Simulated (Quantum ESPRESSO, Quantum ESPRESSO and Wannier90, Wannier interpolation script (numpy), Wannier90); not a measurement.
**Berry curvature and Hall response of 1T CrTe2 monolayer**

Aim: the intrinsic anomalous Hall and Nernst conductivities of 1T CrTe2 monolayer, and how far they are converged.

Method: PBE, plane waves, spinors with spin–orbit coupling; Wannier interpolation, in Quantum ESPRESSO and Wannier90.

## (1) Set-up

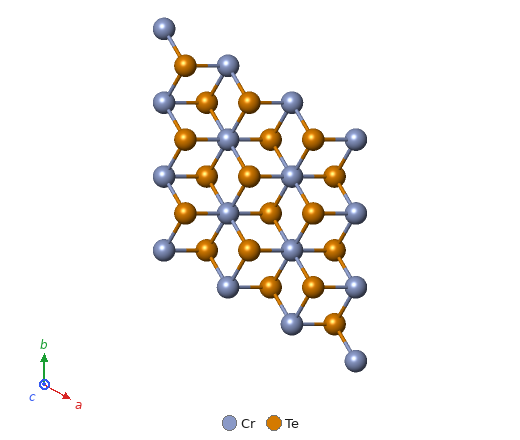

Start, viewed from above; chromium light blue, tellurium orange. 3×3×1 cells are drawn. Some periodic images of atoms are drawn too.

The cell holds 3 atoms: 1 Cr and 2 Te. Its edges and angles: a = 3.800 Å, b = 3.800 Å, c = 16.200 Å, α = 90.0°, β = 90.0°, γ = 120.0°. own sheet built from covalent radii, 13 A of vacuum; start for a relaxation. Vacuum lies along c.

 

## (2) Coarse relaxation

The built sheet is only a guess, so atoms and in-plane cell are relaxed first, cheaply: no spin–orbit coupling and a coarse mesh. The height of the cell is held.

Input file relax.in:

```
&control
  calculation = 'vc-relax', prefix = 'w', outdir = './tmp', pseudo_dir = './pseudo', forc_conv_thr = 2e-03, etot_conv_thr = 1e-5, nstep = 45
/
&system
  ibrav = 0, nat = 3, ntyp = 2
  ecutwfc = 85
  occupations = 'smearing', smearing = 'fd', degauss = 0.003675
  nspin = 2
  starting_magnetization(1) = 0.321
/
&electrons
  conv_thr = 1e-09, mixing_beta = 0.4, electron_maxstep = 100
/
&ions
/
&cell
  cell_dofree = '2Dxy', press_conv_thr = 2.0
/
CELL_PARAMETERS angstrom
 3.8004400000 0.0000000000 0.0000000000
 -1.9002200000 3.2912780000 0.0000000000
 0.0000000000 0.0000000000 16.2000000000
ATOMIC_SPECIES
 Cr 1.0 Cr.upf
 Te 1.0 Te.upf
ATOMIC_POSITIONS crystal
 Cr 0.0000000000 0.0000000000 0.5000000000
 Te 0.3333333300 0.6666666700 0.5986613100
 Te 0.6666666700 0.3333333300 0.4013386900
K_POINTS automatic
 5 5 1 0 0 0
```

Started as:

```sh
> OMP_NUM_THREADS=1 mpirun -n 4 pw.x -nk 4 -in relax.in > relax.out
```

Output:

```text
[excerpt: banner, timings and solver notes left out]
Program PWSCF v.7.5 starts
     bravais-lattice index     =            0
     lattice parameter (alat)  =       7.1818  a.u.
     unit-cell volume          =    1367.4456 (a.u.)^3
     number of atoms/cell      =            3
     number of atomic types    =            2
     number of electrons       =        46.00
     number of Kohn-Sham states=           28
[...]
Called by *egterg:
     Called by h_psi:
                                        0.00s GPU  (    1330 calls)
     General routines
     Parallel routines
=------------------------------------------------------------------------------=
   JOB DONE.
=------------------------------------------------------------------------------=
=------------------------------------------------------------------------------=
   JOB DONE.
=------------------------------------------------------------------------------=
[key lines of the parts left out:]
!    total energy              =    -597.48221460 Ry
total magnetization       =     2.63 Bohr mag/cell
the Fermi energy is     1.0677 ev
convergence has been achieved in  15 iterations
```

Run time: 6.6 min. Hardware: 4 MPI ranks of Arm Neoverse V1, shared host; 27 min of CPU time.

Over 9 geometries the lattice constant goes from 3.800 to 3.723 Å and the thickness between the outer atoms from 3.20 to 3.33 Å; the total force ends at 0.032 eV/Å.

## (3) Relaxation

A finer mesh and a tighter force limit finish the relaxation; a new start also renews the basis for the changed cell.

Input file relax.in:

```
&control
  calculation = 'vc-relax', prefix = 'w', outdir = './tmp', pseudo_dir = './pseudo', forc_conv_thr = 4e-04, etot_conv_thr = 1e-5, nstep = 45
/
&system
  ibrav = 0, nat = 3, ntyp = 2
  ecutwfc = 85
  occupations = 'smearing', smearing = 'fd', degauss = 0.003675
  nspin = 2
  starting_magnetization(1) = 0.321
/
&electrons
  conv_thr = 1e-09, mixing_beta = 0.4, electron_maxstep = 100
/
&ions
/
&cell
  cell_dofree = '2Dxy', press_conv_thr = 0.5
/
CELL_PARAMETERS angstrom
 3.7228906212 0.0000000000 0.0000000000
 -1.8614453106 3.2241178535 0.0000000000
 0.0000000000 0.0000000000 16.2000000000
ATOMIC_SPECIES
 Cr 1.0 Cr.upf
 Te 1.0 Te.upf
ATOMIC_POSITIONS crystal
 Cr -0.0000000000 0.0000000000 0.5000000000
 Te 0.3333333333 0.6666666667 0.6026550584
 Te 0.6666666667 0.3333333333 0.3973449416
K_POINTS automatic
 7 7 1 0 0 0
```

Output:

```text
[excerpt: banner, timings and solver notes left out]
[banner, memory and clock lines left out]
     bravais-lattice index     =            0
     lattice parameter (alat)  =       7.0352  a.u.
     unit-cell volume          =    1312.2084 (a.u.)^3
     number of atoms/cell      =            3
     number of atomic types    =            2
     number of electrons       =        46.00
[...]
0.00000003  -0.00000000   0.00000000            0.00       -0.00        0.00
  -0.00000000   0.00000003   0.00000000           -0.00        0.00        0.00
   0.00000000   0.00000000  -0.00000391            0.00        0.00       -0.57
     XML data file, charge density, pseudopotentials, collected wavefunctions
                                        0.00s GPU  (    1109 calls)
                                        0.00s GPU  (    1109 calls)
[key lines of the parts left out:]
!    total energy              =    -597.48260601 Ry
total magnetization       =     2.34 Bohr mag/cell
the Fermi energy is     0.9938 ev
convergence has been achieved in  16 iterations
```

The job ended after 5 min (4 MPI ranks; 20 min of CPU time).

Over 5 geometries the lattice constant goes from 3.723 to 3.717 Å and the thickness between the outer atoms from 3.33 to 3.31 Å; the total force ends at 5.0e-4 eV/Å.

## (4) SCF on spinors

Without spin–orbit coupling the anomalous Hall conductivity of a collinear magnet vanishes, so the run uses two-component states. It also sets the energy scale for the windows of the Wannier step. With the coupling on, the direction of the moments lowers the symmetry and decides which components may be finite.

Starting order: parallel moments, majority spin along (0.00, 0.00, 1.00).

Input file scf.in:

```
&control
  calculation = 'scf', prefix = 'w', outdir = './tmp', pseudo_dir = './pseudo'
/
&system
  ibrav = 0, nat = 3, ntyp = 2
  ecutwfc = 96
  occupations = 'smearing', smearing = 'fd', degauss = 0.003675
  nbnd = 59
  noncolin = .true., lspinorb = .true.
  starting_magnetization(1) = 0.321, angle1(1) = 0.0000, angle2(1) = 0.0000
/
&electrons
  conv_thr = 1e-09, mixing_beta = 0.4, mixing_mode = 'local-TF', electron_maxstep = 100
/
CELL_PARAMETERS angstrom
 3.71687497 0.00000000 0.00000000
 -1.85843748 3.21890814 0.00000000
 0.00000000 0.00000000 16.20000000
ATOMIC_SPECIES
 Cr 1.0 Cr.upf
 Te 1.0 Te.upf
ATOMIC_POSITIONS crystal
 Cr -0.00000000 -0.00000000 0.50000000
 Te 0.33333333 0.66666667 0.60207039
 Te 0.66666667 0.33333333 0.39792961
K_POINTS automatic
 7 7 1 0 0 0
```

Started as:

```sh
> OMP_NUM_THREADS=1 mpirun -n 4 pw.x -nk 4 -in scf.in > scf.out
```

Output:

```text
[excerpt: banner, timings and solver notes left out]
[banner, memory and clock lines left out]
     bravais-lattice index     =            0
     lattice parameter (alat)  =       7.0239  a.u.
     unit-cell volume          =    1307.9711 (a.u.)^3
     number of atoms/cell      =            3
     number of atomic types    =            2
     number of electrons       =        46.00
     number of Kohn-Sham states=           59
     kinetic-energy cutoff     =      96.0000  Ry
     charge density cutoff     =     384.0000  Ry
     scf convergence threshold =      1.0E-09
     mixing beta               =       0.4000
     number of iterations used =            8  local-TF  mixing
     Exchange-correlation= PBE
                           (   1   4   3   4   0   0   0)
     Noncollinear calculation with spin-orbit
     celldm(1)=   7.023876  celldm(2)=   0.000000  celldm(3)=   0.000000
     celldm(4)=   0.000000  celldm(5)=   0.000000  celldm(6)=   0.000000
     crystal axes: (cart. coord. in units of alat)
               a(1) = (   1.000000   0.000000   0.000000 )
               a(2) = (  -0.500000   0.866025   0.000000 )
               a(3) = (   0.000000   0.000000   4.358500 )
     reciprocal axes: (cart. coord. in units 2 pi/alat)
               b(1) = (  1.000000  0.577350 -0.000000 )
               b(2) = (  0.000000  1.154701  0.000000 )
               b(3) = (  0.000000 -0.000000  0.229437 )
     PseudoPot. # 1 for Cr read from file:
     ./pseudo/Cr.upf
     Pseudo is Norm-conserving + core correction, Zval = 14.0
     Generated using ONCVPSP code by D. R. Hamann
     PseudoPot. # 2 for Te read from file:
     ./pseudo/Te.upf
     Pseudo is Norm-conserving + core correction, Zval = 16.0
     Generated using ONCVPSP code by D. R. Hamann
     atomic species   valence    mass     pseudopotential
     Cr               14.00     1.00000     Cr( 1.00)
     Te               16.00     1.00000     Te( 1.00)
     12 Sym. Ops., with inversion, found
   Cartesian axes
     site n.     atom                  positions (alat units)
         1        Cr     tau(   1) = (   0.0000000   0.0000000   2.1792501  )
         2        Te     tau(   2) = (  -0.0000000   0.5773503   2.6241239  )
         3        Te     tau(   3) = (   0.5000000   0.2886751   1.7343763  )
     number of k points=     8  Fermi-Dirac smearing, width (Ry)=  0.0037
                       cart. coord. in units 2pi/alat
        k(    1) = (   0.0000000   0.0000000   0.0000000), wk =   0.0204082
[... cut ...]
   -34.5273 -34.5259 -34.5198 -34.5185 -10.3289 -10.2170  -9.5877  -9.4058
    -2.5016  -2.2949  -1.9618  -1.6136  -1.2672  -0.8645  -0.8204  -0.6011
    -0.1327   0.0741   0.2830   0.5313   0.7692   1.1325   1.5023   2.8424
     2.8863   3.0634   3.2478   3.6294   3.8499   4.1047   6.2841   6.3647
     6.7156   6.8078   7.8529
          k = 0.1429 0.4124 0.0000 ( 20799 PWs)   bands (ev):
   -71.3096 -68.3659 -43.1476 -42.7938 -42.3964 -39.9979 -39.6913 -39.3995
   -36.0622 -36.0614 -36.0331 -36.0324 -35.9971 -35.9961 -35.9896 -35.9891
   -34.6177 -34.6170 -34.5696 -34.5690 -34.5601 -34.5591 -34.5388 -34.5382
   -34.5257 -34.5252 -34.5181 -34.5177  -9.6396  -9.4991  -9.1934  -9.0185
    -2.9537  -2.7457  -2.5005  -2.3922  -1.6210  -1.3376  -1.0655  -0.8624
    -0.5870  -0.3752  -0.0795   0.0813   0.2552   0.7274   1.0867   2.4743
     2.8011   3.2253   3.3166   3.5788   3.8854   4.4427   6.1841   6.5030
     7.2294   7.3765   7.4207
          k = 0.1429 0.5774 0.0000 ( 20829 PWs)   bands (ev):
   -71.3095 -68.3657 -43.1488 -42.7938 -42.3977 -39.9992 -39.6914 -39.4009
   -36.0619 -36.0605 -36.0328 -36.0316 -35.9973 -35.9955 -35.9896 -35.9887
   -34.6170 -34.6158 -34.5689 -34.5680 -34.5604 -34.5587 -34.5392 -34.5380
   -34.5251 -34.5248 -34.5176 -34.5170  -9.1590  -9.0756  -8.9826  -8.9184
    -3.6585  -3.4580  -2.7836  -2.7665  -1.5019  -1.2503  -0.9081  -0.8378
    -0.6048  -0.5689  -0.4144  -0.2514   0.3964   0.5567   0.7409   2.6640
     2.7479   3.0887   3.4256   3.6774   4.0094   4.3761   5.8838   6.3473
     6.9159   6.9949   8.0589
          k = 0.2857 0.4949 0.0000 ( 20805 PWs)   bands (ev):
   -71.3095 -68.3657 -43.1490 -42.7937 -42.3980 -39.9995 -39.6914 -39.4013
   -36.0615 -36.0606 -36.0323 -36.0318 -35.9967 -35.9960 -35.9892 -35.9890
   -34.6165 -34.6158 -34.5681 -34.5677 -34.5601 -34.5596 -34.5388 -34.5385
   -34.5249 -34.5248 -34.5174 -34.5172  -9.1270  -8.9779  -8.9604  -8.8066
    -3.1235  -2.9220  -2.7239  -2.5908  -2.1229  -1.8794  -1.4189  -1.2864
    -0.9551  -0.7059  -0.5553  -0.2479   0.3556   0.6157   0.8407   2.2946
     2.9834   3.2333   3.3868   3.4983   3.7375   4.2422   6.1320   6.5831
     6.9504   7.2368   7.8897
     the Fermi energy is     1.0543 ev
!    total energy              =    -597.27136606 Ry
     estimated scf accuracy    <          7.6E-10 Ry
     smearing contrib. (-TS)   =      -0.00124147 Ry
     internal energy E=F+TS    =    -597.27012459 Ry
     The total energy is F=E-TS. E is the sum of the following terms:
     one-electron contribution =   -1757.19705307 Ry
     hartree contribution      =     880.23884586 Ry
     xc contribution           =    -124.91425511 Ry
     ewald contribution        =     404.60233773 Ry
     total magnetization       =    -0.00    -0.00     2.40 Bohr mag/cell
     absolute magnetization    =     3.54 Bohr mag/cell
     convergence has been achieved in  16 iterations
     XML data file, charge density, pseudopotentials, collected wavefunctions
                                        0.00s GPU  (     214 calls)
                                        0.00s GPU  (     214 calls)
```

Elapsed: 3.9 min, on 4 MPI ranks.

Read from the output:

| Quantity | Value |
| --- | --- |
| Fermi energy | 1.054 eV |
| magnetization | 0, 0, 2.4 μB |
| absolute magnetization | 3.54 μB |

Spin moment in the sphere by atom:

| atom | x (μB) | y (μB) | z (μB) | size |
| --- | --- | --- | --- | --- |
| Cr1 | 0.00 | 0.00 | 2.74 | 2.74 |
| Te2 | 0.00 | 0.00 | -0.17 | 0.17 |
| Te3 | 0.00 | 0.00 | -0.17 | 0.17 |

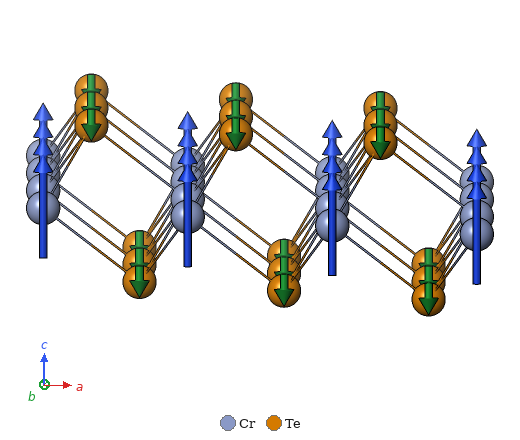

Spin moment in the sphere as arrows, the longest 2.74 μB. Each arrow also spans its atom, so small moments look longer than they are. The two directions have two colours. 3×3×1 cells are drawn. Some periodic images of atoms are drawn too.

The run ends ferromagnetic, in the typed pattern.

## (5) States along a path

A path that lies mostly off the mesh serves as the test of the interpolation.

Input file bands.in:

```
&control
  calculation = 'bands', prefix = 'w', outdir = './tmp', pseudo_dir = './pseudo', verbosity = 'low'
/
&system
  ibrav = 0, nat = 3, ntyp = 2
  ecutwfc = 96
  occupations = 'smearing', smearing = 'fd', degauss = 0.003675
  nbnd = 59
  noncolin = .true., lspinorb = .true.
  starting_magnetization(1) = 0.321, angle1(1) = 0.0000, angle2(1) = 0.0000
/
&electrons
  conv_thr = 1e-09, mixing_beta = 0.4, mixing_mode = 'local-TF', electron_maxstep = 100, diago_full_acc = .true.
/
CELL_PARAMETERS angstrom
 3.71687497 0.00000000 0.00000000
 -1.85843748 3.21890814 0.00000000
 0.00000000 0.00000000 16.20000000
ATOMIC_SPECIES
 Cr 1.0 Cr.upf
 Te 1.0 Te.upf
ATOMIC_POSITIONS crystal
 Cr -0.00000000 -0.00000000 0.50000000
 Te 0.33333333 0.66666667 0.60207039
 Te 0.66666667 0.33333333 0.39792961
K_POINTS crystal_b
4
 0.00000000 0.00000000 0.00000000 10
 0.50000000 0.00000000 0.00000000 10
 0.33333333 0.33333333 0.00000000 10
 0.00000000 0.00000000 0.00000000 10
```

Started as:

```sh
> OMP_NUM_THREADS=1 mpirun -n 4 pw.x -nk 4 -in bands.in > bands.out
```

Output:

```text
[excerpt: banner, timings and solver notes left out]
[banner, memory and clock lines left out]
     bravais-lattice index     =            0
     lattice parameter (alat)  =       7.0239  a.u.
     unit-cell volume          =    1307.9711 (a.u.)^3
     number of atoms/cell      =            3
     number of atomic types    =            2
     number of electrons       =        46.00
     number of Kohn-Sham states=           59
     kinetic-energy cutoff     =      96.0000  Ry
     charge density cutoff     =     384.0000  Ry
     Exchange-correlation= PBE
[...]
-36.0662 -36.0635 -36.0371 -36.0350 -35.9995 -35.9961 -35.9919 -35.9891
   -34.6233 -34.6214 -34.5746 -34.5733 -34.5616 -34.5573 -34.5399 -34.5362
   -34.5294 -34.5268 -34.5222 -34.5194 -10.9818 -10.8902 -10.0317  -9.8445
    -3.1749  -2.9053  -1.0468  -0.9301  -0.1024  -0.0791  -0.0445  -0.0208
     0.0200   0.2349   0.2921   2.1148   2.3194   2.6968   2.6998   2.8103
     2.8321   3.0129   3.8400   4.4179   4.6867   5.1089   5.3561   5.4624
     6.0691   6.0974   6.9303
     XML data file, pseudopotentials, collected wavefunctions
                                        0.00s GPU  (     490 calls)
                                        0.00s GPU  (     490 calls)
```

It took 6.3 min on 4 MPI ranks; 25 min of CPU time.

## (6) States on the Wannier mesh

This interface needs every point of a uniform mesh, without symmetry, and many empty states for the outer window.

Input file nscf.in:

```
&control
  calculation = 'nscf', prefix = 'w', outdir = './tmp', pseudo_dir = './pseudo', verbosity = 'low'
/
&system
  ibrav = 0, nat = 3, ntyp = 2
  ecutwfc = 96
  occupations = 'smearing', smearing = 'fd', degauss = 0.003675
  nbnd = 122
  noncolin = .true., lspinorb = .true.
  starting_magnetization(1) = 0.321, angle1(1) = 0.0000, angle2(1) = 0.0000
  nosym = .true., noinv = .true.
/
&electrons
  conv_thr = 1e-09, mixing_beta = 0.4, mixing_mode = 'local-TF', electron_maxstep = 100, diago_full_acc = .true.
/
CELL_PARAMETERS angstrom
 3.71687497 0.00000000 0.00000000
 -1.85843748 3.21890814 0.00000000
 0.00000000 0.00000000 16.20000000
ATOMIC_SPECIES
 Cr 1.0 Cr.upf
 Te 1.0 Te.upf
ATOMIC_POSITIONS crystal
 Cr -0.00000000 -0.00000000 0.50000000
 Te 0.33333333 0.66666667 0.60207039
 Te 0.66666667 0.33333333 0.39792961
K_POINTS crystal
16
 0.0000000000 0.0000000000 0.0000000000 0.06250000
 0.0000000000 0.2500000000 0.0000000000 0.06250000
 0.0000000000 0.5000000000 0.0000000000 0.06250000
 ... (the rest of the uniform mesh)
```

Started as:

```sh
> OMP_NUM_THREADS=1 mpirun -n 4 pw.x -nk 4 -in nscf.in > nscf.out
```

Output:

```text
[excerpt: banner, timings and solver notes left out]
[banner, memory and clock lines left out]
     bravais-lattice index     =            0
     lattice parameter (alat)  =       7.0239  a.u.
     unit-cell volume          =    1307.9711 (a.u.)^3
     number of atoms/cell      =            3
     number of atomic types    =            2
     number of electrons       =        46.00
     number of Kohn-Sham states=          122
     kinetic-energy cutoff     =      96.0000  Ry
     charge density cutoff     =     384.0000  Ry
[...]
13.3703  13.4058  13.6584  13.7824  15.7659  15.7935  16.0641  16.1965
    16.4133  16.4633  16.6736  16.7156  17.1005  17.1234  17.2252  17.2664
    17.6701  17.7009  17.7065  17.7775  18.0611  18.0912  18.1388  18.3289
    19.5566  19.5890  19.8558  19.8786  19.9917  20.0531  20.2289  20.2985
    21.0347  21.0392
     the Fermi energy is     1.0775 ev
     (compare with:     1.0543 eV, computed in scf)
     XML data file, pseudopotentials, collected wavefunctions
                                        0.00s GPU  (     226 calls)
                                        0.00s GPU  (     226 calls)
```

Wall time 10 min (4 MPI ranks).

## (7) The interface to Wannier90

Overlaps between neighbouring points give spreads and the position operator; the spin matrices serve the spin current.

Input file pw2wan.in:

```
&inputpp
  outdir = './tmp', prefix = 'w', seedname = 'w'
  write_mmn = .true., write_amn = .true., write_spn = .true., spn_formatted = .true.
/
```

Started as:

```sh
> OMP_NUM_THREADS=1 mpirun -n 4 pw2wannier90.x -in pw2wan.in > pw2wannier90.out
```

Output:

```text
[excerpt: banner, timings and solver notes left out]
[banner, memory and clock lines left out]
     Reading nscf_save data
     ./tmp/w.save/
     IMPORTANT: XC functional enforced from input :
     Exchange-correlation= PBE
                           (   1   4   3   4   0   0   0)
     Any further DFT definition will be discarded
     Please, verify this is what you really want
     Reading collected, re-writing distributed wavefunctions
      Spin CASE ( non-collinear )
  Wannier mode is: standalone
  -----------------
  *** Reading nnkp
  -----------------
[...]
0.000000    0.000000    2.179250  2  1  1    1.000000
[... cut ...]
  *** Compute  A projections
  Number of local k points =       16
  AMN calculated
  ---------------
  *** Compute  M
  ---------------
  Number of local k points =       16
  MMN calculated
  ------------------
  *** Compute  Spin
  ------------------
  Number of local k points =       16
  SPIN calculated
  *** Orbital terms are not computed
  *** SHC terms are not computed
  ----------------
  *** Write bands
  ----------------
  *** Plot info is not printed
  *** Parity info is not printed
  ------------
  *** Stop pp
  ------------
     Internal routines:
     Internal routines:
```

Elapsed: 61 s, on 4 MPI ranks; 4 min of CPU time.

[end of part 1 of 3]

[Logs and program files are shortened in this print: banners, set-up blocks, solver, clock and traceback lines can be left out without a mark of their own.]

[Logs are printed without paths, hosts, clocks, repeated set-up lines and the standing remarks that a program may print on its own settings, such as how far it seeks lower states.]

[Hosts, paths, dates, database ids (printed as entryN), source tags and the programs' standing remarks are cut or masked in the printed files.]

[Where a cell is said to come from a database of computed structures, the database is the Materials Project.]

[Lattice constants of own cells that a recipe calls measured were typed without a cited source.]
